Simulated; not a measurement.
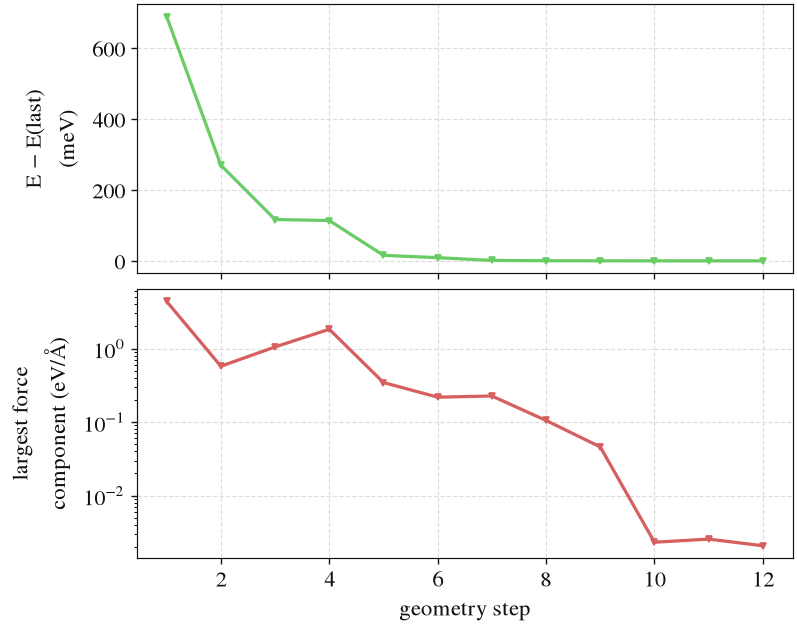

History of a geometry optimisation.

```
crystal:
  periodic: [false, false, false]
  atoms:
    - {symbol: Al, position_ang: [-0.719930, -0.307457, -0.371423]}
    - {symbol: H, position_ang: [0.254863, 1.290951, -0.974452]}
    - {symbol: H, position_ang: [-0.589209, -1.263147, -1.650737]}
    - {symbol: H, position_ang: [-2.129273, 0.319320, 0.058849]}
    - {symbol: H, position_ang: [0.556867, 0.997469, -0.427693]}
    - {symbol: N, position_ang: [0.643879, -0.262918, 0.828248]}
    - {symbol: H, position_ang: [1.452664, -0.861406, 0.766421]}
    - {symbol: H, position_ang: [0.530140, 0.087087, 1.770787]}
basis:
  gaussian: {orbitals: def2-TZVP}
hamiltonian: {xc: pbe0, dispersion: d4}
relax: {f_tol: 0.005, max_steps: 200}
```

Run as:
```bash
dft run in.yaml --threads 2 --pin off --events-out ev --progress --plain --max-ram 4352MiB
```

### How did the optimisation end?

The optimisation met its thresholds at geometry 12, counting the start as the first. The energy fell by about 690 meV from the first step to the last. The largest force on an atom goes from about 4.4 eV/Å at the start to 2.1 × 10⁻³ eV/Å at the end.

### By which step was nine tenths of the energy gained?

By step 5 of 12.

Cost: the PBE0-D4/def2-TZVP run behind this (8 atoms in its input) took 9.5 s of wall time on 2 threads of Intel Xeon 6975P-C. The host was shared, so the time is rough. The program was a development build.
